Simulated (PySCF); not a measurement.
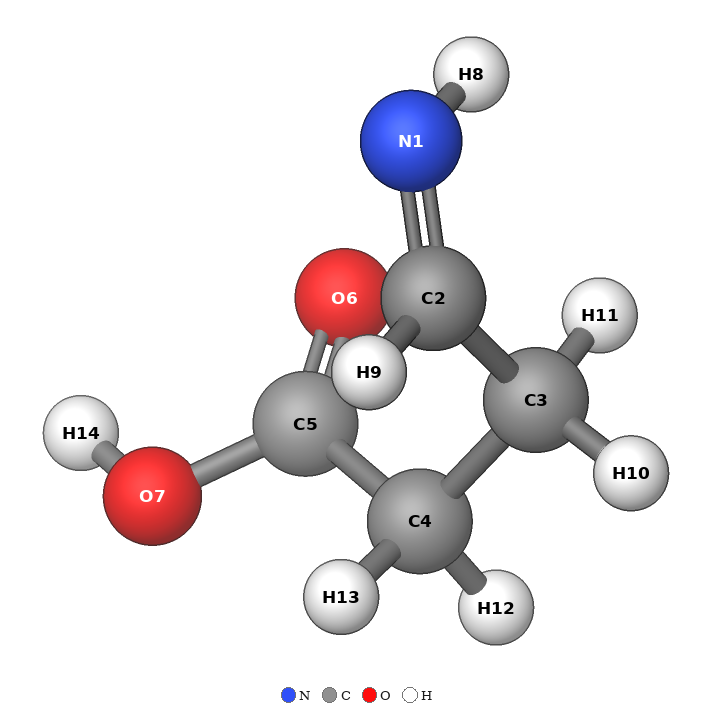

The computed structure is the end point of a GFN2-xTB optimisation. No frequency run is at hand to confirm it as a minimum. Electric field gradients from the ground-state density, B3LYP/pcJ-1 (PySCF 2.14.0), non-relativistic apart from any core potentials.

Give the largest field-gradient component, the quadrupole coupling constant and the asymmetry for 14N at N1 (Q = 20.44 mb), 17O at O6 (Q = −25.6 mb), 17O at O7 (Q = −25.6 mb), 2H at H8 (Q = 2.86 mb), 2H at H9 (Q = 2.86 mb).

| atom | V_zz (a.u.) | e²qQ/h (MHz) | η |
| --- | --- | --- | --- |
| N1 | −1.075 | −5.17 | 0.43 |
| O6 | −1.557 | 9.36 | 0.18 |
| O7 | 1.621 | −9.75 | 0.41 |
| H8 | 0.369 | 0.248 | 0.03 |
| H9 | 0.298 | 0.200 | 0.04 |

Cost: a run of the B3LYP/pcJ-1 indirect spin-spin coupling calculation behind this (14 atoms in its input) needed 61 s (wall time) on one thread of Arm Neoverse V1, with a peak memory of 0.97 GiB. The host was shared with other jobs.
